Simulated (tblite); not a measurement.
## Run report: C₅H₁₁BO₃Si, geometry relaxation (part 1 of 2)

C₅H₁₁BO₃Si, computed with GFN2-xTB geometry optimisation, gas phase (tblite 0.8.0).

It belongs to a series of runs on one base structure; here: H on C replaced by B(OH)2.

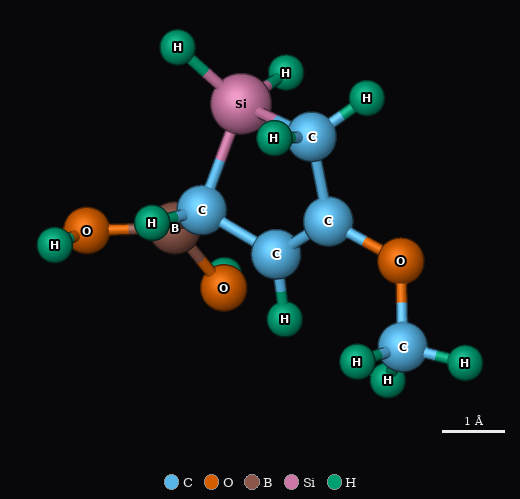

*The input geometry (ball-and-stick view, seen at a tilt).*

### Input file
```
{"job": {"kind": "relax", "xc": "GFN2-xTB", "basis": "xTB"}, "charge": 0, "multiplicity": 1}
C      3.138100    -0.778100    -0.037800
O      2.456600     0.411300    -0.399900
C      1.101100     0.607300    -0.040400
C      0.256300    -0.340600     0.042900
C     -1.141700    -0.079500     0.420200
B     -2.184500    -1.004200    -0.337800
O     -3.345400    -1.407100     0.443600
O     -1.615800    -2.014600    -1.228000
Si    -1.236500     1.699200    -0.142400
C      0.597500     1.974100     0.221400
H      4.172200    -0.690900    -0.420000
H      3.137400    -0.831900     1.078900
H      2.650200    -1.678800    -0.472900
H      0.571400    -1.416400    -0.139800
H     -1.251500    -0.146100     1.518300
H     -3.181400    -1.411100     1.427100
H     -2.226400    -2.191600    -1.974000
H     -1.534800     1.865900    -1.551600
H     -2.083400     2.522800     0.740200
H      1.042200     2.742200    -0.440100
H      0.669500     2.185200     1.291700
```

The first line tells a small driver script what to run in tblite; the rest is the geometry in Å.

Machine: 1 CPU thread, shared host.

Launch command:
```bash
OMP_NUM_THREADS=1 python <driver script> task.json out
```

### What the program printed
```
step      E/eV     max force
  0    -856.30201    5.015
  1    -856.84474    3.605
  2    -857.22266    1.606
  3    -857.42226    1.174
  4    -857.52185    0.882
  5    -857.60511    0.933
  6    -857.66360    1.091
  7    -857.75976    0.946
  8    -857.81657    0.737
  9    -857.85894    0.562
 10    -857.89409    0.487
 11    -857.91533    0.497
 12    -857.93277    0.324
 13    -857.94031    0.166
 14    -857.94539    0.167
 15    -857.95056    0.215
 16    -857.95771    0.217
 17    -857.96463    0.254
 18    -857.97213    0.213
 19    -857.98015    0.238
 20    -857.98924    0.243
 21    -857.99887    0.267
 22    -858.00790    0.258
 23    -858.01494    0.204
 24    -858.02045    0.221
 25    -858.02575    0.210
 26    -858.03118    0.277
 27    -858.03584    0.222
 28    -858.03940    0.129
 29    -858.04273    0.153
 30    -858.04694    0.193
 31    -858.05215    0.251
 32    -858.05713    0.194
 33    -858.06077    0.143
 34    -858.06347    0.118
 35    -858.06593    0.121
 36    -858.06805    0.106
 37    -858.06973    0.085
 38    -858.07124    0.089
 39    -858.07269    0.123
 40    -858.07413    0.092
 41    -858.07526    0.057
 42    -858.07605    0.055
 43    -858.07665    0.063
 44    -858.07785    0.073
 45    -858.07901    0.077
 46    -858.08009    0.073
 47    -858.08098    0.068
 48    -858.08197    0.093
 49    -858.08306    0.093
 50    -858.08410    0.080
 51    -858.08488    0.074
 52    -858.08545    0.055
 53    -858.08594    0.056
 54    -858.08646    0.062
 55    -858.08702    0.070
 56    -858.08762    0.057
 57    -858.08821    0.050
 58    -858.08873    0.044
 59    -858.08916    0.056
 60    -858.08953    0.049
 61    -858.08986    0.043
 62    -858.09016    0.037
 63    -858.09040    0.034
 64    -858.09061    0.040
 65    -858.09082    0.041
 66    -858.09113    0.045
 67    -858.09160    0.056
 68    -858.09220    0.069
 69    -858.09286    0.068
 70    -858.09357    0.075
 71    -858.09446    0.069
 72    -858.09554    0.073
 73    -858.09657    0.072
 74    -858.09729    0.065
 75    -858.09783    0.056
 76    -858.09848    0.055
 77    -858.09930    0.079
 78    -858.10007    0.067
 79    -858.10056    0.044
 80    -858.10081    0.046
 81    -858.10108    0.056
 82    -858.10143    0.057
 83    -858.10227    0.063
 84    -858.10276    0.061
 85    -858.10339    0.069
 86    -858.10390    0.055
 87    -858.10442    0.060
 88    -858.10489    0.054
 89    -858.10529    0.044
 90    -858.10566    0.053
 91    -858.10610    0.048
 92    -858.10665    0.058
 93    -858.10724    0.067
 94    -858.10787    0.049
 95    -858.10835    0.055
 96    -858.10865    0.043
 97    -858.10894    0.038
 98    -858.10917    0.030
 99    -858.10934    0.025
100    -858.10947    0.034
101    -858.10963    0.033
102    -858.10982    0.030
103    -858.11000    0.038
104    -858.11016    0.040
105    -858.11032    0.034
106    -858.11051    0.029
107    -858.11076    0.033
108    -858.11097    0.030
109    -858.11113    0.029
110    -858.11129    0.028
111    -858.11152    0.032
112    -858.11181    0.033
113    -858.11207    0.028
114    -858.11225    0.030
115    -858.11241    0.032
116    -858.11260    0.034
117    -858.11287    0.026
118    -858.11309    0.033
119    -858.11329    0.028
120    -858.11345    0.024
121    -858.11357    0.017
122    -858.11363    0.017
123    -858.11368    0.016
124    -858.11373    0.015
125    -858.11379    0.015
126    -858.11384    0.012
127    -858.11389    0.014
128    -858.11393    0.017
129    -858.11397    0.018
130    -858.11401    0.012
131    -858.11405    0.012
132    -858.11407    0.010
133    -858.11409    0.010
134    -858.11410    0.011
135    -858.11412    0.010
```

### Trajectory as extended XYZ (Å, eV, eV/Å), 23 of the 136 frames kept, from step=0 to step=135
```
21
Properties=species:S:1:pos:R:3:forces:R:3 step=0 energy=-856.30201
C     3.1381   -0.7781   -0.0378   -0.5490   0.0960   0.3600
O     2.4566    0.4113   -0.3999   -0.3430   0.7590   0.0970
C     1.1011    0.6073   -0.0404    3.7300   1.3520  -0.6730
C     0.2563   -0.3406    0.0429   -0.9020  -4.9330   0.0160
C    -1.1417   -0.0795    0.4202   -0.9050  -0.4080  -0.1460
B    -2.1845   -1.0042   -0.3378    0.5990  -3.4170   1.9230
O    -3.3454   -1.4071    0.4436    1.1890   0.3380  -0.0970
O    -1.6158   -2.0146   -1.2280   -2.1160   2.4550  -0.2980
Si   -1.2365    1.6992   -0.1424   -0.6100   1.2020   0.3130
C     0.5975    1.9741    0.2214   -0.0860   0.8760  -0.5070
H     4.1722   -0.6909   -0.4200   -0.6080   0.0610   0.1920
H     3.1374   -0.8319    1.0789    0.1450  -0.3070  -0.6650
H     2.6502   -1.6788   -0.4729    0.3530   0.4380   0.2830
H     0.5714   -1.4164   -0.1398   -0.5820   1.3110   0.3170
H    -1.2515   -0.1461    1.5183   -0.1000   0.0170  -0.3670
H    -3.1814   -1.4111    1.4271   -0.3300   0.4010  -1.8080
H    -2.2264   -2.1916   -1.9740    0.5800  -0.2830   0.9120
H    -1.5348    1.8659   -1.5516   -0.1190   0.0260  -0.2630
H    -2.0834    2.5228    0.7402   -0.0260  -0.0320  -0.1600
H     1.0422    2.7422   -0.4401    0.1220  -0.3690   0.8220
H     0.6695    2.1852    1.2917    0.5560   0.4190  -0.2500
21
Properties=species:S:1:pos:R:3:forces:R:3 step=6 energy=-857.66360
C     3.1117   -0.7346   -0.0347    0.1290  -0.0920   0.0690
O     2.4852    0.4770   -0.3803    0.0060   0.0110   0.1260
C     1.1527    0.5857   -0.0637   -0.0510  -0.2400   0.0740
C     0.3001   -0.4256    0.0677    0.1830  -0.0200   0.0320
C    -1.1228   -0.1181    0.4169   -0.1770  -0.2070   0.1130
B    -2.1005   -1.2170   -0.1632   -0.3720   0.2310  -0.9990
O    -3.3373   -1.4728    0.3984    0.6950  -0.3350   0.0920
O    -1.6980   -1.7818   -1.3235   -0.1060   0.1850  -0.1480
Si   -1.2675    1.7130   -0.1374    0.0250  -0.0540   0.0930
C     0.5991    1.9578    0.1955   -0.0860   0.2500   0.0010
H     4.1291   -0.6734   -0.4062    0.1670   0.1190  -0.0570
H     3.1409   -0.8668    1.0532   -0.0580   0.0510   0.0290
H     2.6548   -1.6321   -0.4630   -0.1490   0.1940  -0.1540
H     0.5470   -1.4567   -0.1205    0.0910   0.0160   0.1200
H    -1.2547   -0.1264    1.4990    0.1860   0.1210   0.3970
H    -3.2493   -1.3336    1.3405   -0.5220   0.1860  -0.0130
H    -2.2696   -2.2717   -1.9179   -0.1600  -0.0630   0.4600
H    -1.5574    1.8763   -1.5664   -0.0840   0.0080   0.0890
H    -2.1181    2.5481    0.7430    0.0930  -0.1650  -0.1830
H     1.0924    2.7359   -0.3798    0.0810  -0.1100  -0.1890
H     0.7533    2.2339    1.2420    0.1090  -0.0870   0.0480
21
Properties=species:S:1:pos:R:3:forces:R:3 step=12 energy=-857.93277
C     3.1296   -0.7131   -0.0316   -0.0020   0.0090  -0.0040
O     2.4992    0.5064   -0.3237   -0.1140   0.0470   0.0630
C     1.1580    0.5634   -0.0380    0.1090   0.1920   0.0270
C     0.3125   -0.4498    0.1024    0.1000  -0.0520  -0.0440
C    -1.1198   -0.1287    0.4430    0.1990   0.1080   0.0180
B    -2.0979   -1.1694   -0.2213   -0.0080  -0.0740   0.0380
O    -3.2224   -1.6232    0.3957   -0.2560  -0.1530  -0.1260
O    -1.7775   -1.6611   -1.4338    0.0080  -0.0980  -0.1530
Si   -1.2463    1.6896   -0.1261    0.0920   0.1000  -0.0630
C     0.6154    1.9513    0.1884    0.0370   0.0480   0.0050
H     4.1464   -0.6351   -0.4042    0.1020   0.0210  -0.0010
H     3.1364   -0.8774    1.0508    0.0490  -0.0900   0.0330
H     2.6283   -1.5550   -0.5112    0.0610  -0.0500  -0.1030
H     0.5768   -1.4832   -0.0645   -0.0290   0.0730   0.1590
H    -1.2137   -0.1229    1.5403   -0.1080  -0.1230  -0.0830
H    -3.4038   -1.2516    1.2531   -0.0510   0.0360   0.1310
H    -2.3549   -2.3386   -1.7920   -0.0520   0.1260   0.1130
H    -1.5939    1.8762   -1.5351   -0.0050  -0.0460  -0.0230
H    -2.1210    2.5155    0.7053   -0.0720   0.0380   0.1160
H     1.1266    2.6921   -0.4263   -0.0480  -0.1440  -0.0540
H     0.8131    2.2317    1.2282   -0.0140   0.0320  -0.0480
21
Properties=species:S:1:pos:R:3:forces:R:3 step=18 energy=-857.97213
C     3.1486   -0.7118   -0.0366    0.0250   0.0410  -0.0130
O     2.5199    0.5216   -0.2851   -0.1140  -0.0340   0.1000
C     1.1752    0.5783   -0.0136   -0.0270  -0.0310   0.0190
C     0.3286   -0.4356    0.1151   -0.1040  -0.1100   0.0950
C    -1.1160   -0.1252    0.4277    0.0060   0.0620   0.0770
B    -2.1084   -1.1721   -0.2309    0.1210   0.0820   0.0550
O    -3.2400   -1.6443    0.3771    0.0010   0.1190  -0.0560
O    -1.7952   -1.6603   -1.4473   -0.1080  -0.1030  -0.0220
Si   -1.2400    1.7106   -0.1221   -0.0440  -0.2080   0.0050
C     0.6230    1.9652    0.1847    0.0360  -0.0740  -0.0840
H     4.1708   -0.6124   -0.3951    0.0510   0.0240   0.0080
H     3.1537   -0.9199    1.0403   -0.0030  -0.0860  -0.0480
H     2.6622   -1.5399   -0.5615    0.0420   0.0690  -0.0250
H     0.5949   -1.4746    0.0154    0.0550   0.0130   0.0350
H    -1.2414   -0.1694    1.5205   -0.0060   0.0650  -0.0220
H    -3.4493   -1.2603    1.2266    0.0050  -0.0450  -0.0070
H    -2.4190   -2.3206   -1.7483   -0.0400  -0.0410  -0.1260
H    -1.6005    1.8575   -1.5383    0.0180   0.0190   0.0880
H    -2.1300    2.5094    0.7328    0.0390   0.0000  -0.0040
H     1.1314    2.6575   -0.4810   -0.0030   0.1000   0.0760
H     0.8223    2.2634    1.2192    0.0500   0.1370  -0.1510
21
Properties=species:S:1:pos:R:3:forces:R:3 step=25 energy=-858.02575
C     3.1897   -0.7026   -0.0459   -0.0070  -0.0020  -0.0150
O     2.5336    0.5351   -0.1732    0.0930   0.0140   0.0160
C     1.1822    0.5770    0.0454    0.0700  -0.0450   0.0190
C     0.3476   -0.4458    0.1942   -0.0520  -0.0040   0.0650
C    -1.1114   -0.1489    0.4384   -0.1040  -0.0140   0.0000
B    -2.1132   -1.1759   -0.2557   -0.0200   0.0280   0.0540
O    -3.2790   -1.6047    0.3197   -0.0250   0.0120  -0.0190
O    -1.8580   -1.6963   -1.4766    0.0890   0.0720   0.0320
Si   -1.2340    1.6898   -0.1042   -0.1000  -0.1840  -0.0160
C     0.6277    1.9743    0.1428    0.0810  -0.0390   0.0230
H     4.2198   -0.5419   -0.3680   -0.0640   0.0500   0.0400
H     3.1839   -1.0429    0.9965   -0.0310  -0.0150  -0.0290
H     2.7385   -1.4765   -0.6743   -0.0220   0.0510  -0.0300
H     0.6499   -1.4794    0.1693    0.0300  -0.0050   0.0080
H    -1.2950   -0.1952    1.5236    0.0410   0.0220  -0.0390
H    -3.5112   -1.2886    1.1891    0.0670   0.0860   0.0430
H    -2.5438   -2.3082   -1.7485    0.0290   0.0050  -0.0840
H    -1.6124    1.8407   -1.5092   -0.0420   0.0310  -0.0290
H    -2.1093    2.4868    0.7657    0.0240   0.0080   0.0060
H     1.1250    2.6407   -0.5566   -0.0430  -0.0580  -0.1880
H     0.8607    2.3794    1.1271   -0.0130  -0.0140   0.1440
21
Properties=species:S:1:pos:R:3:forces:R:3 step=31 energy=-858.05215
C     3.2004   -0.6968   -0.0523   -0.0290  -0.0150   0.0160
O     2.5411    0.5421   -0.1103    0.0590   0.0090   0.0140
C     1.1887    0.5665    0.0872   -0.0500  -0.0090   0.0050
C     0.3566   -0.4584    0.2445    0.0750  -0.0070  -0.0580
C    -1.1112   -0.1758    0.4512   -0.0030  -0.0530   0.0030
B    -2.1201   -1.1843   -0.2517   -0.0400  -0.0160  -0.0790
O    -3.3129   -1.5635    0.3055    0.0880   0.0270   0.0680
O    -1.8580   -1.6900   -1.4773    0.0460   0.0060  -0.0010
Si   -1.2443    1.6442   -0.1081    0.0540   0.2440   0.0220
C     0.6241    1.9591    0.1328   -0.1200   0.0280  -0.0320
H     4.2329   -0.4964   -0.3422   -0.0540  -0.0500   0.0310
H     3.1749   -1.1083    0.9649   -0.0010  -0.0010  -0.0550
H     2.7564   -1.4252   -0.7399    0.0410   0.0530  -0.0120
H     0.6790   -1.4842    0.2363    0.0010  -0.1080   0.0340
H    -1.3072   -0.1927    1.5301   -0.0210  -0.0530   0.1050
H    -3.4935   -1.2549    1.1910   -0.0200   0.0480  -0.0080
H    -2.5455   -2.2791   -1.7974    0.0700   0.0800   0.0170
H    -1.6402    1.8470   -1.5031   -0.0280  -0.0450  -0.0100
H    -2.0818    2.4715    0.7743   -0.0180  -0.0460  -0.0030
H     1.0835    2.5833   -0.6353   -0.0090  -0.0730   0.0830
H     0.8683    2.4130    1.0995   -0.0400  -0.0170  -0.1410
21
Properties=species:S:1:pos:R:3:forces:R:3 step=37 energy=-858.06973
C     3.2068   -0.6857   -0.0574    0.0310  -0.0250  -0.0070
O     2.5498    0.5523   -0.0309   -0.0400  -0.0140  -0.0160
C     1.1906    0.5509    0.1276   -0.0230   0.0240  -0.0150
C     0.3696   -0.4828    0.2844   -0.0050   0.0450   0.0320
C    -1.1039   -0.1928    0.4679    0.0350  -0.0170   0.0150
B    -2.1166   -1.1766   -0.2572    0.0280  -0.0230   0.0220
O    -3.3139   -1.5325    0.3040   -0.0100   0.0000  -0.0300
O    -1.8455   -1.6699   -1.4845   -0.0010   0.0220   0.0120
Si   -1.2549    1.6324   -0.1034   -0.0010  -0.0410   0.0320
C     0.6086    1.9368    0.1045   -0.0040   0.0360  -0.0340
H     4.2434   -0.4696   -0.3042    0.0830   0.0150   0.0030
H     3.1635   -1.1836    0.9156   -0.0410  -0.0380   0.0470
H     2.7873   -1.3483   -0.8186   -0.0540  -0.0270  -0.0370
H     0.7047   -1.5081    0.3294   -0.0720   0.0450  -0.0090
H    -1.3211   -0.2227    1.5460    0.0290  -0.0030  -0.0020
H    -3.4987   -1.1978    1.1797    0.0200   0.0130  -0.0360
H    -2.5426   -2.2291   -1.8321    0.0340   0.0170   0.0060
H    -1.6802    1.8295   -1.4942   -0.0190  -0.0470   0.0520
H    -2.0797    2.4493    0.7974   -0.0380  -0.0170   0.0010
H     1.0577    2.5088   -0.7032    0.0560   0.0370  -0.0430
H     0.8662    2.4563    1.0286   -0.0090  -0.0040   0.0060
21
Properties=species:S:1:pos:R:3:forces:R:3 step=43 energy=-858.07665
C     3.2058   -0.6921   -0.0595   -0.0270   0.0200  -0.0060
O     2.5507    0.5493   -0.0255   -0.0250   0.0050  -0.0170
C     1.1896    0.5528    0.1255    0.0250  -0.0030  -0.0060
C     0.3700   -0.4791    0.2957   -0.0200  -0.0070  -0.0010
C    -1.1008   -0.1947    0.4826    0.0190   0.0350   0.0300
B    -2.1065   -1.1766   -0.2519    0.0200   0.0390   0.0120
O    -3.3098   -1.5246    0.2992   -0.0130  -0.0030  -0.0290
O    -1.8251   -1.6553   -1.4810    0.0270  -0.0040  -0.0110
Si   -1.2592    1.6278   -0.0916   -0.0080  -0.0510  -0.0100
C     0.6064    1.9401    0.0853    0.0420  -0.0320   0.0250
H     4.2487   -0.4719   -0.2879   -0.0250  -0.0340   0.0060
H     3.1447   -1.2047    0.9073   -0.0270  -0.0040  -0.0220
H     2.7828   -1.3359   -0.8374    0.0300  -0.0270   0.0100
H     0.6879   -1.5091    0.3411    0.0390   0.0490   0.0040
H    -1.3115   -0.2329    1.5613   -0.0030   0.0090   0.0010
H    -3.4889   -1.1724    1.1687   -0.0220  -0.0100  -0.0020
H    -2.5179   -2.2082   -1.8448    0.0060  -0.0060  -0.0040
H    -1.7019    1.8030   -1.4766   -0.0340  -0.0250  -0.0110
H    -2.0978    2.4356    0.8037   -0.0100   0.0030   0.0220
H     1.0672    2.5039   -0.7239   -0.0330   0.0140  -0.0030
H     0.8567    2.4620    1.0095    0.0370   0.0340   0.0100
21
Properties=species:S:1:pos:R:3:forces:R:3 step=49 energy=-858.08306
C     3.1963   -0.7003   -0.0672    0.0050  -0.0320  -0.0100
O     2.5506    0.5453   -0.0266    0.0610   0.0130  -0.0410
C     1.1919    0.5595    0.1309   -0.0020   0.0040   0.0070
C     0.3754   -0.4704    0.3194    0.0290  -0.0030   0.0130
C    -1.0924   -0.1965    0.5100   -0.0460   0.0130  -0.0180
B    -2.0913   -1.1650   -0.2485   -0.0060  -0.0290  -0.0060
O    -3.3113   -1.5030    0.2725    0.0050   0.0120   0.0010
O    -1.7921   -1.6395   -1.4766    0.0170   0.0070   0.0150
Si   -1.2639    1.6161   -0.0790   -0.0170   0.0600   0.0240
C     0.6073    1.9446    0.0760   -0.0590   0.0280  -0.0230
H     4.2474   -0.4883   -0.2607   -0.0060   0.0020   0.0150
H     3.1026   -1.2387    0.8818   -0.0180   0.0260   0.0310
H     2.8000   -1.3315   -0.8687   -0.0320   0.0080  -0.0250
H     0.7072   -1.4919    0.3746    0.0350  -0.0860   0.0070
H    -1.3092   -0.2397    1.5860   -0.0030  -0.0020   0.0140
H    -3.5013   -1.1580    1.1428   -0.0300  -0.0150  -0.0150
H    -2.4871   -2.1795   -1.8561    0.0210   0.0050   0.0020
H    -1.7502    1.7527   -1.4579    0.0350   0.0050   0.0510
H    -2.1116    2.4141    0.8222    0.0420  -0.0010  -0.0190
H     1.0461    2.4935   -0.7560   -0.0170   0.0020  -0.0070
H     0.8767    2.4933    0.9808   -0.0120  -0.0170  -0.0160
21
Properties=species:S:1:pos:R:3:forces:R:3 step=55 energy=-858.08702
C     3.1811   -0.7101   -0.0726   -0.0030   0.0000   0.0030
O     2.5506    0.5452   -0.0669   -0.0220  -0.0320   0.0040
C     1.1933    0.5629    0.1167   -0.0210   0.0090  -0.0250
C     0.3811   -0.4685    0.3213    0.0110   0.0110   0.0130
C    -1.0872   -0.1912    0.5257    0.0230  -0.0660   0.0090
B    -2.0791   -1.1603   -0.2405   -0.0040  -0.0100  -0.0020
O    -3.3079   -1.4960    0.2601    0.0060  -0.0060  -0.0030
O    -1.7543   -1.6305   -1.4636   -0.0120  -0.0050   0.0130
Si   -1.2677    1.6183   -0.0643    0.0180  -0.0100   0.0170
C     0.6019    1.9471    0.0713    0.0180   0.0200  -0.0030
H     4.2385   -0.5162   -0.2488   -0.0090  -0.0020  -0.0090
H     3.0618   -1.2237    0.8889   -0.0090   0.0210  -0.0300
H     2.7852   -1.3489   -0.8706    0.0140   0.0180   0.0300
H     0.7152   -1.4931    0.3653   -0.0280   0.0230   0.0200
H    -1.3006   -0.2368    1.6021    0.0090  -0.0150   0.0090
H    -3.5126   -1.1585    1.1304   -0.0140  -0.0090  -0.0340
H    -2.4390   -2.1685   -1.8638    0.0130   0.0000   0.0080
H    -1.7611    1.7315   -1.4381    0.0040   0.0340  -0.0300
H    -2.1137    2.4182    0.8299    0.0080   0.0360   0.0300
H     1.0287    2.5054   -0.7604    0.0000  -0.0140  -0.0120
H     0.8770    2.4906    0.9773   -0.0020  -0.0030  -0.0060
21
Properties=species:S:1:pos:R:3:forces:R:3 step=61 energy=-858.08986
C     3.1760   -0.7106   -0.0788   -0.0080   0.0210  -0.0040
O     2.5501    0.5459   -0.0723   -0.0270   0.0260  -0.0090
C     1.1933    0.5654    0.1149   -0.0010  -0.0150   0.0130
C     0.3884   -0.4668    0.3432   -0.0300  -0.0060  -0.0040
C    -1.0822   -0.2013    0.5449   -0.0050   0.0260   0.0060
B    -2.0705   -1.1629   -0.2366    0.0010   0.0100   0.0000
O    -3.3111   -1.4922    0.2366   -0.0100  -0.0170  -0.0160
O    -1.7345   -1.6272   -1.4583    0.0260  -0.0120  -0.0040
Si   -1.2701    1.6111   -0.0456    0.0010  -0.0040  -0.0040
C     0.5991    1.9477    0.0556    0.0090  -0.0310  -0.0020
H     4.2368   -0.5216   -0.2346    0.0110   0.0060   0.0020
H     3.0312   -1.2316    0.8726    0.0250  -0.0130   0.0320
H     2.7916   -1.3375   -0.8889   -0.0120  -0.0280  -0.0210
H     0.7259   -1.4892    0.4066   -0.0090   0.0250  -0.0010
H    -1.2984   -0.2556    1.6204   -0.0010  -0.0040  -0.0030
H    -3.5437   -1.1571    1.0998    0.0060   0.0080   0.0060
H    -2.4199   -2.1559   -1.8690    0.0050  -0.0100  -0.0040
H    -1.7678    1.7316   -1.4190   -0.0160   0.0140   0.0010
H    -2.0971    2.4280    0.8528    0.0070   0.0010   0.0210
H     1.0101    2.4909   -0.7936    0.0050  -0.0020   0.0000
H     0.8840    2.5059    0.9488    0.0230   0.0050  -0.0100
```

The GFN2-xTB geometry optimisation behind this (21 atoms in its input) needed 2.2 s on one thread of Arm Neoverse N1, with a peak memory of 0.18 GiB. The machine was shared with other jobs.
